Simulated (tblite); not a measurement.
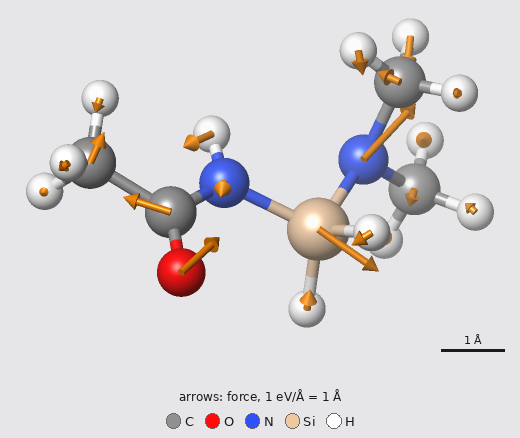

Starting geometry of C$_{4}$H$_{12}$N$_{2}$OSi with the computed forces as orange arrows. A ball-and-stick model, seen at a tilt.

The calculation used tblite 0.8.0, GFN2-xTB geometry optimisation, gas phase. 

Is this structure relaxed? If not, where do the atoms go?

Answer. It isn't relaxed: the largest force vector, on an N atom, is 1.47 eV/Å. The final displacements have little in common with the starting forces (cosine between the two patterns 0.15). The largest move after the best rigid fit is that of an H atom, 0.93 Å. By element the largest moves are H 0.93 Å, O 0.52 Å, C 0.33 Å, N 0.23 Å, Si 0.13 Å. Near-neighbour distances that change, for instance: O–Si 3.044 → 2.709 Å, N–Si 1.720 → 1.752 Å, C–N 1.472 → 1.444 Å, C–H 1.113 → 1.094 Å. Among the angles between lasting bonds that change: Si–N–H 113.6° → 126.4°, N–Si–H 107.1° → 115.9°, C–N–Si 122.6° → 114.0°. Among other motions, groups turn about C–C by about 25°, N–Si by about 20°. After 138 geometry steps the energy has fallen by 27.7 kJ/mol. The run took 1.1 s on 1 thread of Arm Neoverse V1, with other jobs on the host.
